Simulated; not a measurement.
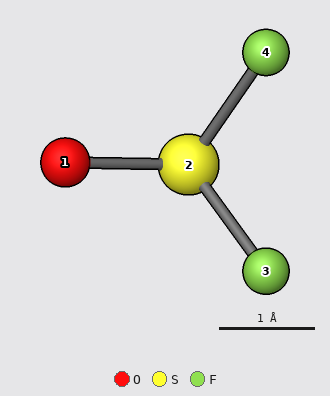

The structure as given in the input (ball-and-stick view, seen on its broad side; atoms are numbered from 1 in the order of the input).

# Run report: SOF$_{2}$, geometry relaxation

The run: geometry relaxation of SOF$_{2}$, SMILES O=S(F)F. Method and program: r2SCAN/def2-SVP, RKS.

The geometry comes from this level: PBE0-D4/def2-TZVP. Figures and captions count atoms from 1; the log counts them from 0 in places.

Log
```
The last accepted step is kept in runs//last_step.txt (removed where the run ends without a failure and the disk answers)
Functional definition: r2SCAN
  name "r2SCAN"
  parameter k0 = 0.174
  parameter k1 = 0.065
  parameter a1 = 4.9479
  exchange = r2scan_x(k0 = k0, k1 = k1, a1 = a1)
  correlation = r2scan_c
644 factors; their error is unknown
mean field evaluation 1: about -18294.1784 eV, gradient 6.5e1 eV
mean field evaluation 2: about -18240.1418 eV, gradient 1.7e2 eV
mean field evaluation 4: about -18301.2309 eV, gradient 1.1e1 eV
mean field evaluation 8: about -18301.4047 eV, gradient 1.0e-1 eV
mean field evaluation 16: about -18301.4047 eV, gradient 1.6e-5 eV
mean field -18301.40467223 eV, -672.5642165668 hartree, gradient 1.6e-5 eV, S^2 0.000000; 0 other end points of the search recorded, 0 dependent functions left out
the calculation of the forces begins
reference -18301.40467518 eV, -672.5642166753 hartree; 21, 21 occupied and 39, 39 virtual orbitals, 644 factors
relax step   1: F+E_penalty+E_count = -18301.40467223 eV  Δ(F+E_penalty+E_count) = +0.000e0 eV  max|allowed force component| = 1.804e0 eV/Å  Δτ_max = 0.0000 Å  (27 SCF iters, accepted)
these checks for a lower state are left out or cut short: starts, cluster_reference, orbital_swaps, neighbouring_geometries, increment
644 factors; their error is unknown
mean field -18301.46323115 eV, -672.5663685673 hartree, gradient 6.0e-5 eV, S^2 0.000000; 0 other end points of the search recorded, 0 dependent functions left out
the calculation of the forces begins
reference -18301.46323409 eV, -672.5663686756 hartree; 21, 21 occupied and 39, 39 virtual orbitals, 644 factors
relax step   2: F+E_penalty+E_count = -18301.46323115 eV  Δ(F+E_penalty+E_count) = -5.856e-2 eV  max|allowed force component| = 1.008e0 eV/Å  Δτ_max = 0.0141 Å  (25 SCF iters, accepted)
these checks for a lower state are left out or cut short: starts, cluster_reference, orbital_swaps, neighbouring_geometries, increment
644 factors; their error is unknown
mean field -18301.49629764 eV, -672.5675837385 hartree, gradient 6.4e-5 eV, S^2 0.000000; 0 other end points of the search recorded, 0 dependent functions left out
the calculation of the forces begins
reference -18301.49630058 eV, -672.5675838464 hartree; 21, 21 occupied and 39, 39 virtual orbitals, 644 factors
relax step   3: F+E_penalty+E_count = -18301.49629764 eV  Δ(F+E_penalty+E_count) = -3.307e-2 eV  max|allowed force component| = 8.762e-2 eV/Å  Δτ_max = 0.0211 Å  (25 SCF iters, accepted)
these checks for a lower state are left out or cut short: starts, cluster_reference, orbital_swaps, neighbouring_geometries, increment
644 factors; their error is unknown
mean field -18301.49639318 eV, -672.5675872494 hartree, gradient 7.2e-5 eV, S^2 0.000000; 0 other end points of the search recorded, 0 dependent functions left out
the calculation of the forces begins
reference -18301.49639611 eV, -672.5675873573 hartree; 21, 21 occupied and 39, 39 virtual orbitals, 644 factors
relax step   4: F+E_penalty+E_count = -18301.49639318 eV  Δ(F+E_penalty+E_count) = -9.554e-5 eV  max|allowed force component| = 8.716e-2 eV/Å  Δτ_max = 0.0046 Å  (26 SCF iters, accepted)
these checks for a lower state are left out or cut short: starts, cluster_reference, orbital_swaps, neighbouring_geometries, increment
644 factors; their error is unknown
mean field evaluation 32: about -18301.5330 eV, gradient 8.8e-1 eV
mean field -18301.49599928 eV, -672.5675727741 hartree, gradient 7.3e-5 eV, S^2 0.000000; 0 other end points of the search recorded, 0 dependent functions left out
the calculation of the forces begins
reference -18301.49600222 eV, -672.5675728820 hartree; 21, 21 occupied and 39, 39 virtual orbitals, 644 factors
relax step   5: F+E_penalty+E_count = -18301.49599928 eV  Δ(F+E_penalty+E_count) = +3.939e-4 eV  max|allowed force component| = 1.663e-1 eV/Å  Δτ_max = 0.0076 Å  (25 SCF iters, rejected (line search))
these checks for a lower state are left out or cut short: starts, cluster_reference, orbital_swaps, neighbouring_geometries, increment
644 factors; their error is unknown
mean field -18301.49662779 eV, -672.5675958712 hartree, gradient 7.2e-5 eV, S^2 0.000000; 0 other end points of the search recorded, 0 dependent functions left out
the calculation of the forces begins
reference -18301.49663072 eV, -672.5675959791 hartree; 21, 21 occupied and 39, 39 virtual orbitals, 644 factors
relax step   6: F+E_penalty+E_count = -18301.49662779 eV  Δ(F+E_penalty+E_count) = -2.346e-4 eV  max|allowed force component| = 1.804e-3 eV/Å  Δτ_max = 0.0029 Å  (26 SCF iters, accepted)
```

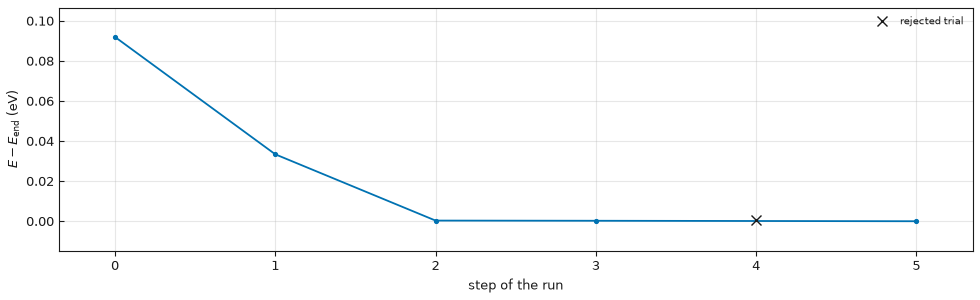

Progress of the relaxation, step by step (the first geometry is step 0 here and step 1 in the log).

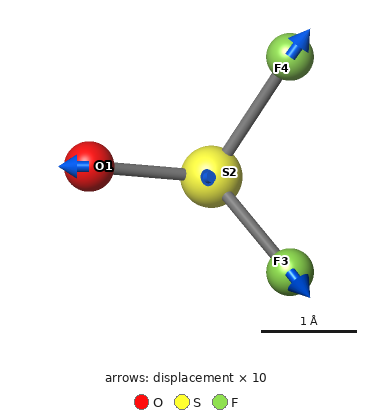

The starting structure with the displacements as blue arrows, magnified 10 times (ball-and-stick view, seen at a tilt). The two geometries are laid on each other by the best rigid fit. The largest moves after the best rigid fit, 0.037 Å, are those of F3 and F4. By element the largest moves are F 0.037 Å, O 0.033 Å, S 0.017 Å. Among the contacts that change: S2–F3 1.588 → 1.634 Å, O1–S2 1.419 → 1.446 Å. After 5 geometry steps the energy has fallen by 0.092 eV. Largest force component: 1.8 eV/Å at the start, 0.0018 eV/Å at the end. The line search rejected the trial step at point 4 (counted from 0) and went back. (Atoms are counted from 1 in the order of the input.)

```
644 factors; their error is unknown
mean field -18301.49662779 eV, -672.5675958712 hartree, gradient 7.2e-5 eV, S^2 0.000000; 1 other end points of the search recorded, 0 dependent functions left out
the calculation of the forces begins
reference -18301.49663072 eV, -672.5675959791 hartree; 21, 21 occupied and 39, 39 virtual orbitals, 644 factors
Total energy: -18301.49663072 eV, -672.5675959791 hartree
Atom 0 at     0.953701     0.066541    -1.042680 Å, force    -0.001063     0.000193     0.001452 eV/Å
Atom 1 at    -0.150545    -0.437650    -0.257849 Å, force    -0.000073    -0.000412    -0.000349 eV/Å
Atom 2 at    -1.153848     0.825648     0.003038 Å, force    -0.000667     0.001152    -0.001604 eV/Å
Atom 3 at     0.350692    -0.454538     1.297490 Å, force     0.001804    -0.000933     0.000501 eV/Å
Dipole moment:    -0.214503    -0.297930    -0.045330 e Å
```

Trajectory as extended XYZ (Å, eV, eV/Å), 6 frames, from step=1 to step=6
```
4
Properties=species:S:1:pos:R:3:forces:R:3 step=1 energy=-18301.40467
O     0.9324    0.0666   -1.0178    1.6282   0.7172  -1.1837
S    -0.1513   -0.4262   -0.2457   -1.1570  -1.8035  -0.4374
F    -1.1244    0.8042    0.0004   -0.9036   1.1119   0.2358
F     0.3433   -0.4446    1.2631    0.4324  -0.0255   1.3853
4
Properties=species:S:1:pos:R:3:forces:R:3 step=2 energy=-18301.46323
O     0.9419    0.0672   -1.0282    0.7546   0.3269  -0.5543
S    -0.1526   -0.4309   -0.2488   -0.4553  -1.0081  -0.4667
F    -1.1348    0.8116    0.0017   -0.5687   0.6974   0.1500
F     0.3455   -0.4479    1.2753    0.2693  -0.0161   0.8710
4
Properties=species:S:1:pos:R:3:forces:R:3 step=3 energy=-18301.49630
O     0.9525    0.0671   -1.0407    0.0223  -0.0014  -0.0275
S    -0.1516   -0.4377   -0.2567    0.0205  -0.0538  -0.0767
F    -1.1515    0.8244    0.0025   -0.0626   0.0628   0.0166
F     0.3506   -0.4538    1.2949    0.0198  -0.0075   0.0876
4
Properties=species:S:1:pos:R:3:forces:R:3 step=4 energy=-18301.49639
O     0.9542    0.0654   -1.0444    0.0280   0.0440   0.0111
S    -0.1492   -0.4353   -0.2571   -0.0661  -0.0872  -0.0094
F    -1.1558    0.8259    0.0026    0.0273   0.0145   0.0063
F     0.3508   -0.4561    1.2989    0.0108   0.0287  -0.0081
4
Properties=species:S:1:pos:R:3:forces:R:3 step=5 energy=-18301.49600 accepted=F
O     0.9538    0.0680   -1.0413   -0.0674  -0.0729   0.0062
S    -0.1521   -0.4416   -0.2600    0.1041   0.1663   0.0435
F    -1.1512    0.8253    0.0051   -0.0258  -0.0404  -0.0313
F     0.3495   -0.4516    1.2962   -0.0108  -0.0531  -0.0185
4
Properties=species:S:1:pos:R:3:forces:R:3 step=6 energy=-18301.49663
O     0.9537    0.0665   -1.0427   -0.0011   0.0002   0.0015
S    -0.1505   -0.4376   -0.2578   -0.0001  -0.0004  -0.0003
F    -1.1538    0.8256    0.0030   -0.0007   0.0012  -0.0016
F     0.3507   -0.4545    1.2975    0.0018  -0.0009   0.0005
```

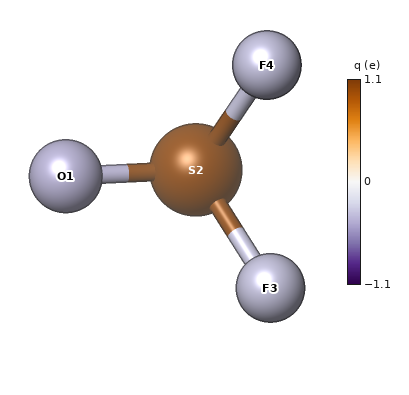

Mulliken charges, as the colour of each atom (ball-and-stick view, seen at a tilt; atoms are numbered from 1 in the order of the input). By element: O −0.41, S +1.05 and F −0.32 e.

The run was set up as follows.

The input
```yaml
crystal:
  periodic: [false, false, false]
  atoms:
    - {symbol: O, position_ang: [0.932400, 0.066600, -1.017800]}
    - {symbol: S, position_ang: [-0.151300, -0.426200, -0.245700]}
    - {symbol: F, position_ang: [-1.124400, 0.804200, 0.000400]}
    - {symbol: F, position_ang: [0.343300, -0.444600, 1.263100]}
basis:
  gaussian:
    orbitals: def2-SVP
hamiltonian:
  xc: r2scan
relax: {}
```

Launch command:
```bash
dft run run.yaml --threads 1 --pin off --max-ram 3480MiB --events-out events.jsonl --progress --plain --runs-dir runs
```

Key numbers

| quantity | value |
| --- | --- |
| outcome | converged |
| total energy | −672.567596 hartree |
| basis functions | 60 |
| largest force | 0.002 eV/Å |
| SCF solution under orbital rotations | stable |
| dipole moment | 1.78 D |
| hardware | 1 thread of Arm Neoverse V2, 24 GiB of memory available, shared host |
| wall time | 12 s |
| peak memory | 0.12 GiB |
